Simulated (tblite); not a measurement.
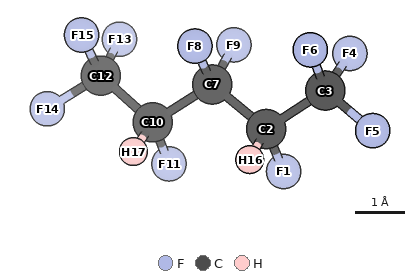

Figure 1. The starting structure (ball-and-stick view, seen at a tilt; atoms are numbered from 1 in the order of the input).

Geometry relaxation of C₅H₂F₁₀

C₅H₂F₁₀, computed with GFN2-xTB geometry optimisation, gas phase (tblite 0.8.0).

The input
```
{"job": {"xc": "GFN2-xTB", "basis": "xTB", "kind": "relax"}, "charge": 0, "multiplicity": 1}
F      1.409400    -1.246900     0.946400
C      1.295700    -0.032600     0.310800
C      2.449900     0.131700    -0.650200
F      2.459100    -0.797800    -1.626800
F      3.626900     0.067800     0.006200
F      2.397200     1.345400    -1.257100
C     -0.023300     0.080800    -0.407600
F     -0.105600     1.319800    -0.956800
F     -0.075300    -0.814400    -1.422300
C     -1.203300    -0.120900     0.534900
F     -1.116900    -1.329000     1.156800
C     -2.498100    -0.031200    -0.237400
F     -2.617300    -0.971700    -1.182200
F     -3.545300    -0.168700     0.598900
F     -2.639300     1.188000    -0.829300
H      1.371900     0.737300     1.105000
H     -1.192900     0.654400     1.311700
```

The first line tells a small driver script what to run in tblite; the rest is the geometry in Å.

Launched with:
```bash
OMP_NUM_THREADS=1 python <driver script> task.json out
```

Log
```
step      E/eV     max force
  0   -1606.17513    1.534
  1   -1606.26830    0.299
  2   -1606.27747    0.272
  3   -1606.29248    0.322
  4   -1606.30195    0.291
  5   -1606.31159    0.234
  6   -1606.31798    0.156
  7   -1606.32391    0.153
  8   -1606.32800    0.172
  9   -1606.33058    0.141
 10   -1606.33228    0.095
 11   -1606.33386    0.094
 12   -1606.33549    0.112
 13   -1606.33683    0.084
 14   -1606.33764    0.054
 15   -1606.33807    0.042
 16   -1606.33833    0.034
 17   -1606.33833    0.034
 18   -1606.33844    0.030
 19   -1606.33868    0.038
 20   -1606.33886    0.054
 21   -1606.33929    0.064
 22   -1606.33972    0.048
 23   -1606.34022    0.059
 24   -1606.34071    0.070
 25   -1606.34124    0.074
 26   -1606.34178    0.059
 27   -1606.34226    0.046
 28   -1606.34263    0.034
 29   -1606.34290    0.035
 30   -1606.34311    0.034
 31   -1606.34328    0.031
 32   -1606.34345    0.030
 33   -1606.34364    0.032
 34   -1606.34388    0.036
 35   -1606.34412    0.034
 36   -1606.34430    0.027
 37   -1606.34441    0.023
 38   -1606.34450    0.023
 39   -1606.34460    0.024
 40   -1606.34469    0.027
 41   -1606.34477    0.023
 42   -1606.34484    0.021
 43   -1606.34493    0.025
 44   -1606.34505    0.026
 45   -1606.34518    0.031
 46   -1606.34534    0.035
 47   -1606.34556    0.041
 48   -1606.34587    0.041
 49   -1606.34631    0.059
 50   -1606.34680    0.069
 51   -1606.34728    0.070
 52   -1606.34784    0.065
 53   -1606.34861    0.069
 54   -1606.34964    0.087
 55   -1606.35076    0.073
 56   -1606.35176    0.062
 57   -1606.35250    0.057
 58   -1606.35300    0.057
 59   -1606.35332    0.053
 60   -1606.35301    0.085
 61   -1606.35365    0.032
 62   -1606.35375    0.025
 63   -1606.35393    0.017
 64   -1606.35396    0.014
 65   -1606.35401    0.010
 66   -1606.35402    0.009
 67   -1606.35403    0.009
 68   -1606.35405    0.012
 69   -1606.35407    0.015
 70   -1606.35410    0.012
 71   -1606.35413    0.013
 72   -1606.35416    0.013
 73   -1606.35420    0.021
 74   -1606.35429    0.032
 75   -1606.35443    0.037
 76   -1606.35459    0.027
 77   -1606.35470    0.018
 78   -1606.35475    0.013
 79   -1606.35477    0.009
 80   -1606.35478    0.008
 81   -1606.35479    0.006
 82   -1606.35479    0.005
 83   -1606.35480    0.004
 84   -1606.35480    0.005
 85   -1606.35480    0.004
 86   -1606.35480    0.005
 87   -1606.35481    0.004
```

Trajectory as extended XYZ (Å, eV, eV/Å), 12 frames, from step=0 to step=87
```
17
Properties=species:S:1:pos:R:3:forces:R:3 step=0 energy=-1606.17513
F     1.4094   -1.2469    0.9464    0.0090   0.3900  -0.3280
C     1.2957   -0.0326    0.3108    0.5030  -0.3270   1.3340
C     2.4499    0.1317   -0.6502    1.0690   0.1490  -1.0660
F     2.4591   -0.7978   -1.6268    0.1900   0.5980   0.6890
F     3.6269    0.0678    0.0062   -0.5640   0.0170  -0.4490
F     2.3972    1.3454   -1.2571    0.1870  -0.7360   0.4120
C    -0.0233    0.0808   -0.4076   -0.2310  -0.1570  -0.7590
F    -0.1056    1.3198   -0.9568   -0.0600  -0.2000   0.0650
F    -0.0753   -0.8144   -1.4223   -0.0670   0.3120   0.0890
C    -1.2033   -0.1209    0.5349    0.1720  -0.0790   0.5260
F    -1.1169   -1.3290    1.1568   -0.1400   0.1330  -0.1230
C    -2.4981   -0.0312   -0.2374   -1.3870   0.1830  -0.6290
F    -2.6173   -0.9717   -1.1822   -0.0280   0.5140   0.3900
F    -3.5453   -0.1687    0.5989    0.3100   0.0690  -0.3420
F    -2.6393    1.1880   -0.8293    0.0820  -0.9140   0.4040
H     1.3719    0.7373    1.1050    0.0220  -0.0490  -0.2520
H    -1.1929    0.6544    1.3117   -0.0660   0.0980   0.0400
17
Properties=species:S:1:pos:R:3:forces:R:3 step=7 energy=-1606.32391
F     1.4465   -1.2448    0.9396    0.0130   0.0880   0.0110
C     1.3304   -0.0385    0.3311    0.1280  -0.0170  -0.0820
C     2.5104    0.1327   -0.6608    0.0230   0.0260  -0.0730
F     2.5165   -0.7908   -1.6113    0.0360   0.0370   0.0260
F     3.6833    0.0671   -0.0281   -0.1330   0.0020   0.0450
F     2.4488    1.3328   -1.2454    0.0660  -0.0750   0.0300
C    -0.0260    0.0699   -0.4098    0.0360   0.0070   0.0160
F    -0.1106    1.3073   -0.9473    0.0020   0.1180   0.0800
F    -0.0840   -0.7856   -1.4410    0.0010  -0.0690   0.0500
C    -1.2285   -0.1214    0.5470   -0.0840  -0.0270  -0.0950
F    -1.1591   -1.3269    1.1597   -0.0170   0.0070   0.0590
C    -2.5646   -0.0382   -0.2329   -0.0390   0.0940  -0.0840
F    -2.6692   -0.9598   -1.1783   -0.0470  -0.0430   0.0730
F    -3.6058   -0.1730    0.5909    0.1270  -0.0050  -0.0250
F    -2.6779    1.1570   -0.8191   -0.0810  -0.0100   0.0670
H     1.3966    0.7547    1.0933    0.0260  -0.0770  -0.0520
H    -1.2139    0.6695    1.3133   -0.0560  -0.0570  -0.0460
17
Properties=species:S:1:pos:R:3:forces:R:3 step=15 energy=-1606.33807
F     1.4693   -1.2367    0.9398   -0.0100   0.0170  -0.0110
C     1.3428   -0.0392    0.3182    0.0200   0.0020  -0.0210
C     2.5264    0.1303   -0.6705    0.0090  -0.0030   0.0090
F     2.5537   -0.7900   -1.6218   -0.0020   0.0000   0.0270
F     3.6786    0.0600   -0.0023   -0.0080  -0.0150   0.0110
F     2.4883    1.3292   -1.2546   -0.0050  -0.0260   0.0200
C    -0.0235    0.0693   -0.4032   -0.0070   0.0220  -0.0010
F    -0.1086    1.3204   -0.9151    0.0050   0.0250  -0.0330
F    -0.0828   -0.7817   -1.4390    0.0000   0.0340  -0.0150
C    -1.2404   -0.1234    0.5348   -0.0290  -0.0110   0.0010
F    -1.1833   -1.3213    1.1639    0.0180  -0.0230   0.0070
C    -2.5809   -0.0398   -0.2397   -0.0130   0.0180   0.0000
F    -2.7053   -0.9666   -1.1766   -0.0060  -0.0050   0.0250
F    -3.5991   -0.1784    0.6110    0.0210  -0.0290   0.0090
F    -2.7191    1.1549   -0.8165    0.0040  -0.0080  -0.0030
H     1.4225    0.7561    1.0747   -0.0060  -0.0120  -0.0170
H    -1.2456    0.6689    1.2978    0.0090   0.0120  -0.0090
17
Properties=species:S:1:pos:R:3:forces:R:3 step=23 energy=-1606.34022
F     1.4566   -1.2331    0.9346   -0.0360  -0.0180   0.0060
C     1.3390   -0.0358    0.3120   -0.0030  -0.0040   0.0170
C     2.5291    0.1240   -0.6640    0.0030   0.0050  -0.0080
F     2.5567   -0.8010   -1.6101    0.0120   0.0150  -0.0180
F     3.6779    0.0499    0.0096   -0.0110  -0.0010   0.0150
F     2.4935    1.3231   -1.2464    0.0420  -0.0120  -0.0400
C    -0.0245    0.0835   -0.4145   -0.0160  -0.0260   0.0050
F    -0.1093    1.3356   -0.9251    0.0050  -0.0060   0.0470
F    -0.0868   -0.7600   -1.4557    0.0090  -0.0030  -0.0240
C    -1.2364   -0.1207    0.5299   -0.0250   0.0070   0.0020
F    -1.1699   -1.3187    1.1593    0.0330  -0.0010  -0.0190
C    -2.5819   -0.0447   -0.2343   -0.0100  -0.0110  -0.0040
F    -2.7101   -0.9760   -1.1658    0.0140   0.0010  -0.0220
F    -3.5946   -0.1909    0.6214    0.0180   0.0220   0.0260
F    -2.7244    1.1490   -0.8121   -0.0320  -0.0240  -0.0010
H     1.4187    0.7574    1.0689   -0.0060   0.0260   0.0140
H    -1.2406    0.6704    1.2933    0.0030   0.0270   0.0060
17
Properties=species:S:1:pos:R:3:forces:R:3 step=31 energy=-1606.34328
F     1.4243   -1.2291    0.9297    0.0290  -0.0090  -0.0070
C     1.3304   -0.0310    0.3039    0.0030   0.0030   0.0080
C     2.5342    0.1143   -0.6577    0.0120  -0.0030  -0.0100
F     2.5671   -0.8148   -1.5996    0.0090  -0.0160  -0.0020
F     3.6703    0.0332    0.0361    0.0090  -0.0080   0.0040
F     2.5230    1.3081   -1.2516    0.0030   0.0040  -0.0040
C    -0.0264    0.1017   -0.4291   -0.0160  -0.0020  -0.0010
F    -0.1091    1.3629   -0.9159    0.0010   0.0080   0.0130
F    -0.0892   -0.7237   -1.4843    0.0030   0.0090  -0.0170
C    -1.2304   -0.1153    0.5200   -0.0240   0.0100   0.0030
F    -1.1399   -1.3133    1.1469   -0.0280   0.0070  -0.0040
C    -2.5856   -0.0552   -0.2262   -0.0070  -0.0120  -0.0090
F    -2.7145   -0.9918   -1.1522   -0.0080  -0.0160  -0.0070
F    -3.5827   -0.2056    0.6471    0.0060   0.0000   0.0030
F    -2.7520    1.1324   -0.8098   -0.0010  -0.0070   0.0050
H     1.4072    0.7621    1.0616    0.0170   0.0210   0.0080
H    -1.2335    0.6773    1.2822   -0.0070   0.0100   0.0170
17
Properties=species:S:1:pos:R:3:forces:R:3 step=39 energy=-1606.34460
F     1.4269   -1.2259    0.9241   -0.0090  -0.0070   0.0120
C     1.3321   -0.0272    0.2994   -0.0010  -0.0040   0.0040
C     2.5409    0.1078   -0.6576    0.0150  -0.0030  -0.0150
F     2.5775   -0.8275   -1.5929   -0.0110  -0.0190  -0.0100
F     3.6705    0.0219    0.0470    0.0140   0.0070   0.0030
F     2.5431    1.2973   -1.2589   -0.0070   0.0120  -0.0040
C    -0.0270    0.1131   -0.4301   -0.0160   0.0080  -0.0040
F    -0.1087    1.3819   -0.8979    0.0030   0.0210   0.0120
F    -0.0906   -0.6934   -1.4996    0.0000  -0.0050   0.0000
C    -1.2336   -0.1113    0.5157   -0.0120  -0.0040   0.0040
F    -1.1446   -1.3092    1.1430    0.0150  -0.0030   0.0060
C    -2.5924   -0.0625   -0.2254    0.0020  -0.0030  -0.0070
F    -2.7224   -1.0055   -1.1449    0.0040  -0.0090   0.0000
F    -3.5801   -0.2163    0.6585   -0.0010   0.0060  -0.0130
F    -2.7722    1.1200   -0.8139    0.0010   0.0020  -0.0010
H     1.4142    0.7674    1.0558    0.0080   0.0020   0.0090
H    -1.2407    0.6814    1.2788   -0.0050  -0.0020   0.0020
17
Properties=species:S:1:pos:R:3:forces:R:3 step=47 energy=-1606.34556
F     1.4201   -1.2230    0.9278    0.0060  -0.0220  -0.0020
C     1.3356   -0.0255    0.3001   -0.0080  -0.0050   0.0140
C     2.5435    0.0988   -0.6616    0.0070   0.0080  -0.0100
F     2.5772   -0.8439   -1.5897   -0.0220  -0.0090  -0.0040
F     3.6769    0.0196    0.0379   -0.0050  -0.0160   0.0250
F     2.5463    1.2847   -1.2699   -0.0280   0.0120  -0.0270
C    -0.0272    0.1290   -0.4233   -0.0170   0.0030   0.0060
F    -0.1072    1.4063   -0.8683    0.0070   0.0020  -0.0080
F    -0.0945   -0.6619   -1.5048    0.0110   0.0240  -0.0070
C    -1.2371   -0.1091    0.5167   -0.0030  -0.0100   0.0190
F    -1.1358   -1.3054    1.1442   -0.0090  -0.0230   0.0050
C    -2.5952   -0.0720   -0.2299    0.0190   0.0100   0.0110
F    -2.7211   -1.0229   -1.1421    0.0180   0.0200   0.0100
F    -3.5875   -0.2195    0.6503    0.0200  -0.0120   0.0020
F    -2.7757    1.1075   -0.8244    0.0110  -0.0100  -0.0310
H     1.4309    0.7677    1.0562   -0.0070   0.0180   0.0040
H    -1.2563    0.6815    1.2818   -0.0010   0.0100  -0.0060
17
Properties=species:S:1:pos:R:3:forces:R:3 step=55 energy=-1606.35076
F     1.4028   -1.2201    0.9383    0.0070   0.0140  -0.0040
C     1.3440   -0.0173    0.3177   -0.0560   0.0030  -0.0030
C     2.5212    0.0617   -0.6857   -0.0240   0.0120   0.0220
F     2.5227   -0.9221   -1.5718    0.0140   0.0090   0.0470
F     3.6713    0.0094   -0.0104    0.0190  -0.0020  -0.0550
F     2.5023    1.2180   -1.3480    0.0280  -0.0030  -0.0050
C    -0.0256    0.2014   -0.3763   -0.0030  -0.0080   0.0110
F    -0.0944    1.5135   -0.7169   -0.0180  -0.0610   0.0350
F    -0.0984   -0.4930   -1.5243   -0.0140   0.0390   0.0430
C    -1.2435   -0.1025    0.5379    0.0520   0.0320  -0.0360
F    -1.1173   -1.3021    1.1570   -0.0170   0.0580  -0.0360
C    -2.5743   -0.1066   -0.2557    0.0380  -0.0080   0.0190
F    -2.6564   -1.0970   -1.1306   -0.0200   0.0110   0.0370
F    -3.5909   -0.2281    0.6007   -0.0220  -0.0020  -0.0540
F    -2.7421    1.0429   -0.9098   -0.0130  -0.0270   0.0140
H     1.4918    0.7723    1.0711   -0.0190  -0.0310  -0.0140
H    -1.3202    0.6817    1.3078    0.0470  -0.0360  -0.0220
17
Properties=species:S:1:pos:R:3:forces:R:3 step=63 energy=-1606.35393
F     1.3911   -1.2161    0.9437    0.0050  -0.0060   0.0000
C     1.3475   -0.0105    0.3283   -0.0110  -0.0010   0.0080
C     2.5043    0.0375   -0.7005   -0.0010  -0.0010   0.0050
F     2.4803   -0.9815   -1.5452    0.0080  -0.0010  -0.0040
F     3.6730    0.0042   -0.0574    0.0080   0.0050  -0.0030
F     2.4748    1.1676   -1.4051    0.0000  -0.0030  -0.0070
C    -0.0249    0.2527   -0.3414    0.0000   0.0050  -0.0090
F    -0.0894    1.5841   -0.5956    0.0000   0.0110   0.0010
F    -0.1062   -0.3607   -1.5331    0.0010  -0.0060  -0.0070
C    -1.2458   -0.0940    0.5478    0.0160   0.0000   0.0030
F    -1.1057   -1.2944    1.1592   -0.0090  -0.0010  -0.0010
C    -2.5583   -0.1310   -0.2744    0.0100  -0.0020   0.0140
F    -2.6084   -1.1544   -1.1130   -0.0080   0.0080   0.0020
F    -3.5987   -0.2344    0.5548   -0.0110   0.0080  -0.0080
F    -2.7197    0.9924   -0.9721   -0.0050  -0.0120  -0.0030
H     1.5271    0.7704    1.0821   -0.0070   0.0010   0.0090
H    -1.3479    0.6803    1.3228    0.0040  -0.0060   0.0010
17
Properties=species:S:1:pos:R:3:forces:R:3 step=71 energy=-1606.35413
F     1.3927   -1.2185    0.9420    0.0010  -0.0020  -0.0090
C     1.3469   -0.0119    0.3284   -0.0060   0.0000  -0.0010
C     2.5057    0.0408   -0.6990   -0.0020  -0.0020   0.0030
F     2.4858   -0.9782   -1.5443    0.0020  -0.0040   0.0020
F     3.6745    0.0108   -0.0561    0.0000   0.0090   0.0040
F     2.4734    1.1701   -1.4049   -0.0030  -0.0010   0.0040
C    -0.0246    0.2483   -0.3449   -0.0010   0.0010   0.0010
F    -0.0895    1.5790   -0.6036   -0.0010  -0.0010   0.0080
F    -0.1042   -0.3690   -1.5347   -0.0050  -0.0050   0.0070
C    -1.2450   -0.0955    0.5471    0.0070   0.0000   0.0010
F    -1.1085   -1.2967    1.1582    0.0010  -0.0050  -0.0120
C    -2.5596   -0.1279   -0.2721    0.0040   0.0000   0.0020
F    -2.6132   -1.1515   -1.1104   -0.0080  -0.0010   0.0030
F    -3.6007   -0.2271    0.5565    0.0020   0.0020   0.0030
F    -2.7196    0.9947   -0.9712    0.0060  -0.0010  -0.0030
H     1.5196    0.7674    1.0856    0.0060   0.0010  -0.0060
H    -1.3408    0.6770    1.3246   -0.0030   0.0070  -0.0070
17
Properties=species:S:1:pos:R:3:forces:R:3 step=79 energy=-1606.35477
F     1.3942   -1.2335    0.9261    0.0010   0.0040   0.0000
C     1.3468   -0.0192    0.3278   -0.0050   0.0020   0.0000
C     2.5066    0.0479   -0.6976   -0.0010   0.0010   0.0020
F     2.5108   -0.9833   -1.5280    0.0050   0.0000   0.0000
F     3.6745    0.0546   -0.0518    0.0020  -0.0040   0.0040
F     2.4512    1.1661   -1.4189   -0.0030   0.0020  -0.0030
C    -0.0240    0.2446   -0.3451   -0.0010  -0.0010   0.0030
F    -0.0875    1.5760   -0.5994   -0.0030  -0.0020   0.0010
F    -0.1031   -0.3718   -1.5355   -0.0090   0.0030   0.0000
C    -1.2443   -0.1014    0.5454    0.0050  -0.0040   0.0010
F    -1.1115   -1.3108    1.1407    0.0020   0.0000   0.0070
C    -2.5611   -0.1207   -0.2705   -0.0010  -0.0010  -0.0050
F    -2.6365   -1.1584   -1.0891   -0.0010  -0.0060  -0.0060
F    -3.6019   -0.1845    0.5624   -0.0010   0.0020   0.0040
F    -2.7015    0.9910   -0.9901    0.0000   0.0080  -0.0040
H     1.5166    0.7520    1.0937    0.0030  -0.0020   0.0000
H    -1.3364    0.6635    1.3308    0.0070  -0.0020  -0.0030
17
Properties=species:S:1:pos:R:3:forces:R:3 step=87 energy=-1606.35481
F     1.3947   -1.2339    0.9254    0.0000  -0.0010   0.0000
C     1.3465   -0.0196    0.3272   -0.0020  -0.0010   0.0000
C     2.5069    0.0485   -0.6973    0.0000   0.0010   0.0010
F     2.5139   -0.9831   -1.5273    0.0010   0.0000   0.0000
F     3.6741    0.0572   -0.0503    0.0020  -0.0010   0.0010
F     2.4501    1.1662   -1.4194    0.0000   0.0010  -0.0020
C    -0.0244    0.2436   -0.3455    0.0000   0.0000   0.0000
F    -0.0886    1.5750   -0.5994    0.0000   0.0000   0.0010
F    -0.1050   -0.3722   -1.5361    0.0010   0.0000   0.0010
C    -1.2441   -0.1027    0.5454    0.0010  -0.0010   0.0000
F    -1.1115   -1.3117    1.1415   -0.0010   0.0000   0.0010
C    -2.5612   -0.1203   -0.2706    0.0000  -0.0010   0.0000
F    -2.6391   -1.1583   -1.0889    0.0020  -0.0020   0.0000
F    -3.6016   -0.1815    0.5629   -0.0020   0.0000   0.0010
F    -2.6999    0.9913   -0.9910    0.0020   0.0030   0.0010
H     1.5166    0.7509    1.0939   -0.0010   0.0010  -0.0030
H    -1.3345    0.6626    1.3306   -0.0010   0.0000  -0.0010
```

Key numbers

```tsv
quantity	value
outcome	converged
total energy	−1606.3548 eV
hardware	1 CPU thread, shared host
wall time	0.79 s
peak memory	0.2 GiB
```

Hardware: one thread of Arm Neoverse V1. The machine was shared with other jobs.
